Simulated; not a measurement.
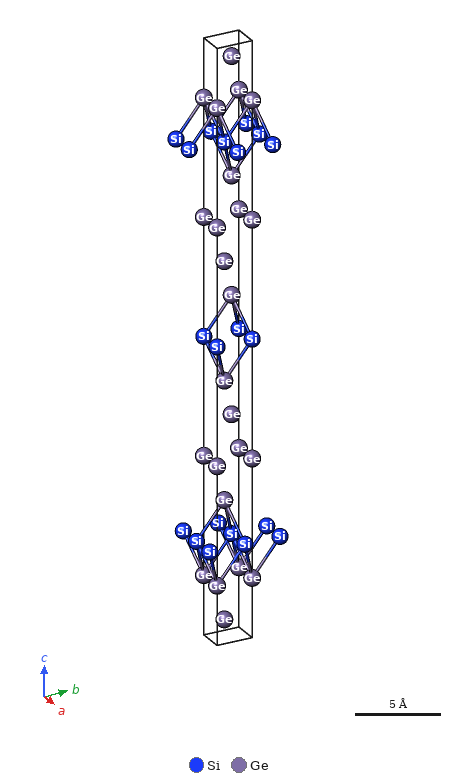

**Figure 1.** The structure as given in the input (ball-and-stick view of the cell 3 times as large as that of the calculation, set on its symmetry axes, seen slightly off an axis; bonded neighbours outside the cell are drawn too).

**Geometry relaxation, with input and output: Ge$_{4}$Si (part 1 of 2)**

System: Ge$_{4}$Si (R-3m, 5 atoms in the cell).
Method: DFT PBE, scalar-relativistic, plane waves, PAW, no spin polarisation.

The structure was made by a generator, so it may or may not be a known phase.

Input:
```yaml
crystal:
  lattice:
    - [1.48344508, 0.85646742, 12.11227838]
    - [-1.48344508, 0.85646742, 12.11227838]
    - [0.0, -1.71293484, 12.11227838]
  atoms:
    - { symbol: Si, position: [0.5, 0.5, 0.5] }
    - { symbol: Ge, position: [0.3, 0.3, 0.3] }
    - { symbol: Ge, position: [0.9, 0.9, 0.9] }
    - { symbol: Ge, position: [0.1, 0.1, 0.1] }
    - { symbol: Ge, position: [0.7, 0.7, 0.7] }
basis:
  ecutwfc: 420
kpoints:
  mp_grid: { grid: [12, 12, 12] }
hamiltonian:
  xc: pbe
scf:
  occupations: { method: gaussian, width: 0.1 }
output:
  forces: true
  stress: true
  eigenvalues: true
relax:
  adjacent_minimum: "off"
  f_tol: 0.01
  max_steps: 80
  cell: { stress_tol: 0.05 }
```

Launch command:
```bash
dft run input.yaml --threads 1 --pin off --max-ram 2560MiB --backend cpu --events-out ev --progress --plain --runs-dir out
```

What the program printed:
```
basis.fft_grid_basis auto: the FFT boxes are laid along the combinations [[1, 0, -1], [0, 1, -1], [0, 0, 1]] of the cell's own vectors, 2.967, 2.967 and 12.233 Å long. The dense box has 20×20×90 points. Along the cell's own vectors, as sized, it would have 90×90×90, 20.25 times as many. Of the 12 symmetry operations that the crystal satisfies within crystal.symmetry.tolerance (time reversal apart; of a slab, those that keep its plane) the dense box along the cell's own vectors carries 12, and the one as laid loses 8 of those. basis.fft_grid_basis: typed keeps the cell's own vectors: state it where this run's energies or levels are differenced outside the engine with another run's, or held beside a run that keeps those vectors.
Engine: dft, x86_64-unknown-linux-gnu
Pseudopotentials: kind: paw
Pseudopotential: Si, paw, valence charge 4, recommended cutoff 420 eV (normal), Si.paw
Pseudopotential: Ge, paw, valence charge 14, recommended cutoff 420 eV (normal), Ge.paw
Functional definition: PBE
  parameter kappa = 0.804
  parameter beta = 0.06672455060314922
  exchange = pbe_x(kappa = kappa, mu = beta*pi^2/3)
  correlation = pbe_c(beta = beta)
Crystal: 5 atoms, lattice volume = 92.334 Å³
Basis set: ecut = 420 eV, 1769 PW (Γ), FFT grids on a1−a3, a2−a3, a3, exchange–correlation on 40×40×180 points (8 copies of the dense FFT grid, shifted against one another)
Bands: 36, of which v1, the nominal top of the filled ones, is band 30 counted from 1 (29 counted from 0)
Symmetry: 12 space group operations
Space group: R-3m (ITA 166), of the structure as read, at distance tolerance 4.5e-5 Å
k-points: 189 of 1728
Non-local potential: Si, projectors of the file, l = 0: 2, l = 1: 2, l = 2: 2
Non-local potential: Ge, projectors of the file, l = 0: 2, l = 1: 2, l = 2: 3, l = 3: 1
PAW form: soft (Blöchl's): semilocal exchange-correlation on the pseudo side does not see the compensation charge
PAW one-centre angular grid: Si, 110 points (default); XC on 64 Gauss nodes
PAW one-centre angular grid: Ge, 590 points (default); XC on 64 Gauss nodes
Initial density: superposition of atomic densities (neutral atoms: chi_scale 0, normalization atom), corrected by the library's trained network
Initial wavefunctions: pseudopotential atomic-orbital guess
Functional: x = pbe(κ = 0.804, μ = 0.2195149727645171), c = pbe(β = 0.06672455060314922)
SCF iter   1: F=—  HF=-17813.645021 eV  |F-HF|=—  |Δ(HF+E_count)|=         —  Δρ=1.92e-3  dr2=8.24e-2  ethr=1.77e-3  ⟨swp⟩=6.0  Hψ=26101  notcnv=0
preconditioner: auto → Kerker (q_TF=auto, 2.539 Å⁻¹)  [metal: Δε(μ)=0.004 eV  Ē_g=20.941 eV  σ=0.100 eV  W_gap=0.02  n_scr=20 (ndim 8)  ℏωp=29.9 eV  f_vac=0.000  D(μ)=2.94/eV (n_scr^D=8)]
SCF iter   2: F=—  HF=-17813.641252 eV  |F-HF|=—  |Δ(HF+E_count)|=   3.77e-3  Δρ=1.11e-3  dr2=2.86e-2  ethr=1.37e-4  ⟨swp⟩=1.0  Hψ=8317  notcnv=0
SCF iter   3: F=—  HF=-17813.640137 eV  |F-HF|=—  |Δ(HF+E_count)|=   1.11e-3  Δρ=4.15e-4  dr2=1.39e-4  ethr=4.76e-5  ⟨swp⟩=1.7  Hψ=6767  notcnv=0
SCF iter   4: F=—  HF=-17813.640016 eV  |F-HF|=—  |Δ(HF+E_count)|=   1.21e-4  Δρ=1.86e-4  dr2=3.42e-5  ethr=2.32e-7  ⟨swp⟩=2.0  Hψ=12156  notcnv=0
SCF iter   5: F=—  HF=-17813.639883 eV  |F-HF|=—  |Δ(HF+E_count)|=   1.33e-4  Δρ=5.22e-5  dr2=1.39e-5  ethr=5.70e-8  ⟨swp⟩=1.7  Hψ=7095  notcnv=0
SCF iter   6: F=—  HF=-17813.639882 eV  |F-HF|=—  |Δ(HF+E_count)|=   9.23e-7  Δρ=1.16e-5  dr2=2.45e-7  ethr=2.31e-8  ⟨swp⟩=2.8  Hψ=11915  notcnv=0
SCF iter   7: F=—  HF=-17813.639882 eV  |F-HF|=—  |Δ(HF+E_count)|=   1.94e-8  Δρ=9.42e-6  dr2=1.56e-7  ethr=1.67e-10  ⟨swp⟩=6.8  Hψ=29968  notcnv=0
SCF iter   8: F=-17813.639882 eV  HF=-17813.639882 eV  |F-HF|=4.09e-8  |Δ(HF+E_count)|=   7.92e-8  Δρ=3.53e-6  dr2=2.58e-8  ethr=1.67e-10  ⟨swp⟩=3.1  Hψ=18852  notcnv=0
SCF 1 converged in 8 iterations: F = -17813.639882 eV  dr2 = 2.58e-8
  greatest PAW one-centre occupation: 0.998 electrons in one spin orbital (limit 2), on the Ge atom at site 4 (counted from 0), in its partial waves of l = 2
relax step   1: F+E_penalty+E_count = -17813.63988151 eV  Δ(F+E_penalty+E_count) = +0.000e0 eV  max|allowed force component| = 3.873e-1 eV/Å  Δτ_max = 0.0000 Å  P = +0.820 GPa  Ω = 92.334 Å³  (8 SCF iters, dr2 threshold 1.00e-7 eV, accepted)
Crystal: 5 atoms, lattice volume = 94.087 Å³
Basis set: ecut = 420 eV, 1787 PW (Γ), FFT grids on a1−a3, a2−a3, a3, exchange–correlation on 40×40×180 points (8 copies of the dense FFT grid, shifted against one another)
Initial density: handed on by an earlier stage of this run
Initial wavefunctions: those handed on with the density
iter 1 solved again at ethr=2.97e-4 eV; its pass at ethr=3.10e-3 eV (dr2=1.78e-1 eV) is discarded
SCF iter   1: F=—  HF=-17813.742472 eV  |F-HF|=—  |Δ(HF+E_count)|=         —  Δρ=5.20e-3  dr2=1.85e-1  ethr=2.97e-4  ⟨swp⟩=1.0  Hψ=35494  notcnv=0
preconditioner: auto → Kerker (q_TF=auto, 2.531 Å⁻¹)  [metal: Δε(μ)=0.001 eV  Ē_g=20.872 eV  σ=0.100 eV  W_gap=0.01  n_scr=26 (ndim 8)  ℏωp=29.7 eV  f_vac=0.000  D(μ)=2.13/eV (n_scr^D=6)]
SCF iter   2: F=—  HF=-17813.735254 eV  |F-HF|=—  |Δ(HF+E_count)|=   7.22e-3  Δρ=3.17e-3  dr2=7.51e-2  ethr=2.97e-4  ⟨swp⟩=1.0  Hψ=6804  notcnv=0
SCF iter   3: F=—  HF=-17813.730540 eV  |F-HF|=—  |Δ(HF+E_count)|=   4.71e-3  Δρ=5.70e-4  dr2=8.02e-4  ethr=1.25e-4  ⟨swp⟩=1.5  Hψ=7012  notcnv=0
SCF iter   4: F=—  HF=-17813.730396 eV  |F-HF|=—  |Δ(HF+E_count)|=   1.44e-4  Δρ=2.55e-4  dr2=8.64e-5  ethr=1.34e-6  ⟨swp⟩=2.1  Hψ=11855  notcnv=0
SCF iter   5: F=—  HF=-17813.730275 eV  |F-HF|=—  |Δ(HF+E_count)|=   1.21e-4  Δρ=7.55e-5  dr2=1.22e-5  ethr=1.44e-7  ⟨swp⟩=2.1  Hψ=12063  notcnv=0
SCF iter   6: F=-17813.730273 eV  HF=-17813.730273 eV  |F-HF|=1.52e-7  |Δ(HF+E_count)|=   2.11e-6  Δρ=1.76e-5  dr2=4.30e-7  ethr=8.33e-10  ⟨swp⟩=4.6  Hψ=28901  notcnv=0
SCF 2 converged in 6 iterations: F = -17813.730273 eV  dr2 = 4.30e-7
  greatest PAW one-centre occupation: 0.998 electrons in one spin orbital (limit 2), on the Ge atom at site 3 (counted from 0), in its partial waves of l = 2
relax step   2: F+E_penalty+E_count = -17813.73027259 eV  Δ(F+E_penalty+E_count) = -9.039e-2 eV  max|allowed force component| = 1.315e-1 eV/Å  Δτ_max = 0.1645 Å  P = -0.509 GPa  Ω = 94.087 Å³  energy of the carried Pulay correction = -3.664e-4 eV  (6 SCF iters, dr2 threshold 5.00e-7 eV, accepted)
Crystal: 5 atoms, lattice volume = 92.324 Å³
Basis set: ecut = 420 eV, 1761 PW (Γ), FFT grids on a1−a3, a2−a3, a3, exchange–correlation on 40×40×180 points (8 copies of the dense FFT grid, shifted against one another)
iter 1 solved again at ethr=1.74e-5 eV; its pass at ethr=3.10e-3 eV (dr2=1.04e-2 eV) is discarded
SCF iter   1: F=—  HF=-17813.719624 eV  |F-HF|=—  |Δ(HF+E_count)|=         —  Δρ=3.04e-3  dr2=1.30e-2  ethr=1.74e-5  ⟨swp⟩=1.3  Hψ=33850  notcnv=0
preconditioner: auto → Kerker (q_TF=auto, 2.539 Å⁻¹)  [metal: Δε(μ)=0.002 eV  Ē_g=20.908 eV  σ=0.100 eV  W_gap=0.01  n_scr=26 (ndim 8)  ℏωp=29.9 eV  f_vac=0.000  D(μ)=2.22/eV (n_scr^D=6)]
SCF iter   2: F=—  HF=-17813.718780 eV  |F-HF|=—  |Δ(HF+E_count)|=   8.44e-4  Δρ=1.86e-3  dr2=5.37e-3  ethr=1.74e-5  ⟨swp⟩=1.0  Hψ=6804  notcnv=0
SCF iter   3: F=—  HF=-17813.718233 eV  |F-HF|=—  |Δ(HF+E_count)|=   5.47e-4  Δρ=2.30e-4  dr2=1.13e-4  ethr=8.95e-6  ⟨swp⟩=1.8  Hψ=7352  notcnv=0
SCF iter   4: F=—  HF=-17813.718137 eV  |F-HF|=—  |Δ(HF+E_count)|=   9.57e-5  Δρ=1.05e-4  dr2=1.53e-5  ethr=1.89e-7  ⟨swp⟩=2.0  Hψ=12423  notcnv=0
SCF iter   5: F=—  HF=-17813.718128 eV  |F-HF|=—  |Δ(HF+E_count)|=   8.84e-6  Δρ=4.12e-5  dr2=3.00e-6  ethr=2.56e-8  ⟨swp⟩=2.0  Hψ=12413  notcnv=0
SCF iter   6: F=-17813.718127 eV  HF=-17813.718127 eV  |F-HF|=7.83e-8  |Δ(HF+E_count)|=   5.73e-7  Δρ=9.89e-6  dr2=1.90e-7  ethr=8.33e-10  ⟨swp⟩=2.8  Hψ=27175  notcnv=0
SCF 3 converged in 6 iterations: F = -17813.718127 eV  dr2 = 1.90e-7
relax step   3: F+E_penalty+E_count = -17813.71812729 eV  Δ(F+E_penalty+E_count) = +1.215e-2 eV  max|allowed force component| = 2.291e-1 eV/Å  Δτ_max = 0.0917 Å  P = +1.280 GPa  Ω = 92.324 Å³  energy of the carried Pulay correction = +1.973e-6 eV  (6 SCF iters, dr2 threshold 5.00e-7 eV, rejected (line search))
Crystal: 5 atoms, lattice volume = 93.547 Å³
Basis set: ecut = 420 eV, 1781 PW (Γ), FFT grids on a1−a3, a2−a3, a3, exchange–correlation on 40×40×180 points (8 copies of the dense FFT grid, shifted against one another)
iter 1 solved again at ethr=1.23e-5 eV; its pass at ethr=3.10e-3 eV (dr2=7.38e-3 eV) is discarded
SCF iter   1: F=—  HF=-17813.740231 eV  |F-HF|=—  |Δ(HF+E_count)|=         —  Δρ=1.93e-3  dr2=6.16e-3  ethr=1.23e-5  ⟨swp⟩=1.2  Hψ=33117  notcnv=0
preconditioner: auto → Kerker (q_TF=auto, 2.534 Å⁻¹)  [metal: Δε(μ)=0.002 eV  Ē_g=20.901 eV  σ=0.100 eV  W_gap=0.01  n_scr=26 (ndim 8)  ℏωp=29.7 eV  f_vac=0.000  D(μ)=2.28/eV (n_scr^D=8)]
SCF iter   2: F=—  HF=-17813.739888 eV  |F-HF|=—  |Δ(HF+E_count)|=   3.43e-4  Δρ=1.17e-3  dr2=2.33e-3  ethr=1.03e-5  ⟨swp⟩=1.0  Hψ=6804  notcnv=0
SCF iter   3: F=—  HF=-17813.739686 eV  |F-HF|=—  |Δ(HF+E_count)|=   2.03e-4  Δρ=1.44e-4  dr2=3.02e-5  ethr=3.89e-6  ⟨swp⟩=1.6  Hψ=7060  notcnv=0
SCF iter   4: F=—  HF=-17813.739586 eV  |F-HF|=—  |Δ(HF+E_count)|=   9.99e-5  Δρ=5.81e-5  dr2=3.70e-6  ethr=5.03e-8  ⟨swp⟩=2.0  Hψ=12396  notcnv=0
SCF iter   5: F=—  HF=-17813.739585 eV  |F-HF|=—  |Δ(HF+E_count)|=   1.19e-6  Δρ=2.08e-5  dr2=7.47e-7  ethr=6.17e-9  ⟨swp⟩=2.0  Hψ=12272  notcnv=0
SCF iter   6: F=—  HF=-17813.739585 eV  |F-HF|=—  |Δ(HF+E_count)|=   7.88e-8  Δρ=4.49e-6  dr2=3.89e-8  ethr=1.25e-9  ⟨swp⟩=2.0  Hψ=8167  notcnv=0
SCF iter   7: F=—  HF=-17813.739585 eV  |F-HF|=—  |Δ(HF+E_count)|=   1.04e-9  Δρ=1.70e-6  dr2=3.55e-9  ethr=6.48e-11  ⟨swp⟩=2.0  Hψ=11206  notcnv=0
SCF iter   8: F=—  HF=-17813.739585 eV  |F-HF|=—  |Δ(HF+E_count)|=  7.57e-10  Δρ=7.83e-7  dr2=7.30e-10  ethr=5.92e-12  ⟨swp⟩=2.0  Hψ=12423  notcnv=0
SCF iter   9: F=—  HF=-17813.739585 eV  |F-HF|=—  |Δ(HF+E_count)|=  4.26e-10  Δρ=2.12e-7  dr2=8.62e-11  ethr=1.22e-12  ⟨swp⟩=2.0  Hψ=11488  notcnv=0
SCF iter  10: F=-17813.739585 eV  HF=-17813.739585 eV  |F-HF|=0.00e0  |Δ(HF+E_count)|=  3.64e-12  Δρ=4.96e-8  dr2=5.31e-12  ethr=1.00e-12  ⟨swp⟩=4.0  Hψ=20774  notcnv=0
the search or the solves at the SCF's close seem to have found levels that the self-consistency loop had missed (the run counts 1). By its estimate they hold under 1e-12 electrons; where the run keeps them, the occupations were computed again with them
SCF 4 converged in 10 iterations: F = -17813.739585 eV  dr2 = 5.31e-12
relax step   4: F+E_penalty+E_count = -17813.73958473 eV  Δ(F+E_penalty+E_count) = -9.312e-3 eV  max|allowed force component| = 3.145e-2 eV/Å  Δτ_max = 0.0337 Å  P = +0.071 GPa  Ω = 93.547 Å³  energy of the carried Pulay correction = -2.542e-4 eV  (10 SCF iters, accepted)
Crystal: 5 atoms, lattice volume = 93.927 Å³
iter 1 solved again at ethr=4.41e-7 eV; its pass at ethr=3.10e-3 eV (dr2=2.64e-4 eV) is discarded
SCF iter   1: F=—  HF=-17813.740139 eV  |F-HF|=—  |Δ(HF+E_count)|=         —  Δρ=5.19e-4  dr2=2.66e-4  ethr=4.41e-7  ⟨swp⟩=2.2  Hψ=32301  notcnv=0
preconditioner: auto → Kerker (q_TF=auto, 2.532 Å⁻¹)  [metal: Δε(μ)=0.007 eV  Ē_g=20.886 eV  σ=0.100 eV  W_gap=0.04  n_scr=26 (ndim 8)  ℏωp=29.7 eV  f_vac=0.000  D(μ)=2.27/eV (n_scr^D=8)]
SCF iter   2: F=—  HF=-17813.740125 eV  |F-HF|=—  |Δ(HF+E_count)|=   1.38e-5  Δρ=3.23e-4  dr2=1.27e-4  ethr=4.41e-7  ⟨swp⟩=1.0  Hψ=6804  notcnv=0
SCF iter   3: F=—  HF=-17813.740114 eV  |F-HF|=—  |Δ(HF+E_count)|=   1.14e-5  Δρ=5.05e-5  dr2=5.12e-6  ethr=2.12e-7  ⟨swp⟩=2.0  Hψ=7801  notcnv=0
SCF iter   4: F=—  HF=-17813.740019 eV  |F-HF|=—  |Δ(HF+E_count)|=   9.52e-5  Δρ=2.57e-5  dr2=1.09e-6  ethr=8.54e-9  ⟨swp⟩=2.0  Hψ=12410  notcnv=0
SCF iter   5: F=-17813.740018 eV  HF=-17813.740018 eV  |F-HF|=1.83e-8  |Δ(HF+E_count)|=   4.11e-7  Δρ=7.26e-6  dr2=5.34e-8  ethr=1.03e-10  ⟨swp⟩=3.1  Hψ=27518  notcnv=0
SCF 5 converged in 5 iterations: F = -17813.740018 eV  dr2 = 5.34e-8
relax step   5: F+E_penalty+E_count = -17813.74001843 eV  Δ(F+E_penalty+E_count) = -4.337e-4 eV  max|allowed force component| = 1.079e-2 eV/Å  Δτ_max = 0.0123 Å  P = -0.095 GPa  Ω = 93.927 Å³  energy of the carried Pulay correction = -3.331e-4 eV  (5 SCF iters, dr2 threshold 6.18e-8 eV, accepted)
Crystal: 5 atoms, lattice volume = 93.787 Å³
iter 1 solved again at ethr=1.62e-8 eV; its pass at ethr=3.10e-3 eV (dr2=9.72e-6 eV) is discarded
SCF iter   1: F=—  HF=-17813.740229 eV  |F-HF|=—  |Δ(HF+E_count)|=         —  Δρ=8.04e-5  dr2=1.10e-5  ethr=1.62e-8  ⟨swp⟩=2.1  Hψ=31692  notcnv=0
preconditioner: auto → Kerker (q_TF=auto, 2.533 Å⁻¹)  [metal: Δε(μ)=0.008 eV  Ē_g=20.886 eV  σ=0.100 eV  W_gap=0.04  n_scr=26 (ndim 8)  ℏωp=29.7 eV  f_vac=0.000  D(μ)=2.27/eV (n_scr^D=8)]
SCF iter   2: F=—  HF=-17813.740133 eV  |F-HF|=—  |Δ(HF+E_count)|=   9.62e-5  Δρ=5.02e-5  dr2=4.23e-6  ethr=1.62e-8  ⟨swp⟩=1.0  Hψ=6806  notcnv=0
SCF iter   3: F=—  HF=-17813.740132 eV  |F-HF|=—  |Δ(HF+E_count)|=   6.25e-7  Δρ=8.44e-6  dr2=1.25e-7  ethr=7.06e-9  ⟨swp⟩=1.7  Hψ=7392  notcnv=0
SCF iter   4: F=-17813.740132 eV  HF=-17813.740132 eV  |F-HF|=2.48e-8  |Δ(HF+E_count)|=   2.85e-8  Δρ=3.59e-6  dr2=1.84e-8  ethr=1.29e-10  ⟨swp⟩=4.1  Hψ=20814  notcnv=0
SCF 6 converged in 4 iterations: F = -17813.740132 eV  dr2 = 1.84e-8
relax step   6: F+E_penalty+E_count = -17813.74013184 eV  Δ(F+E_penalty+E_count) = -1.134e-4 eV  max|allowed force component| = 6.900e-4 eV/Å  Δτ_max = 0.0018 Å  P = +0.013 GPa  Ω = 93.787 Å³  energy of the carried Pulay correction = -3.042e-4 eV  (4 SCF iters, dr2 threshold 7.77e-8 eV, accepted)
Basis set: ecut = 420 eV, 1781 PW (Γ), FFT grids on a1−a3, a2−a3, a3, exchange–correlation on 48×48×180 points (8 copies of the dense FFT grid, shifted against one another)
Initial wavefunctions: pseudopotential atomic-orbital guess (no wavefunctions were taken with the density)
iter 1 solved again at ethr=2.32e-7 eV; its pass at ethr=3.10e-3 eV (dr2=1.39e-4 eV) is discarded
```

Cost: the PBE cell relaxation behind this (5 atoms in its input) took 4.1 min of wall time on one thread of Intel Xeon at 2.7 GHz, with a peak memory of 0.74 GiB. The host was shared, so the time is rough. The program was a development build.
